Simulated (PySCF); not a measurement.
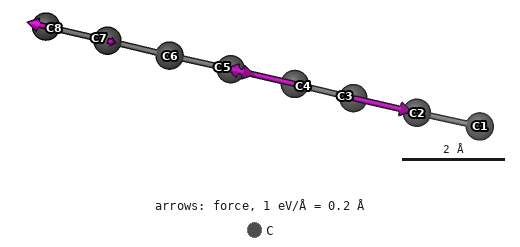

Starting geometry of C8 (multiplicity 3) with the computed forces as purple arrows. A ball-and-stick model, seen from a free direction.

The start comes from GFN2-xTB. Its atoms were then displaced at random by about 0.01 Å.

The calculation used PBE0-D3(BJ)/def2-SVP geometry optimisation, gas phase (PySCF). 

Q: Is this structure relaxed? If not, where do the atoms go?

A: It isn't relaxed: the largest force vector, on C4, is 7.20 eV/Å. The final displacements follow the starting forces only in part (cosine between the two patterns 0.64). Over 7 geometry steps the energy falls by 24.6 kJ/mol. C8 moves most after the best rigid fit: 0.048 Å. Some distances before and after: C3–C4 1.213 → 1.281 Å, C4–C5 1.322 → 1.286 Å, C7–C8 1.272 → 1.302 Å, C5–C6 1.262 → 1.281 Å.

Cost: the PBE0-D3(BJ)/def2-SVP geometry optimisation behind this (8 atoms in its input) took 52 s (wall time) on one thread of Arm Neoverse V1, with a peak memory of 0.43 GiB. The host was shared with other jobs, which can slow a run.
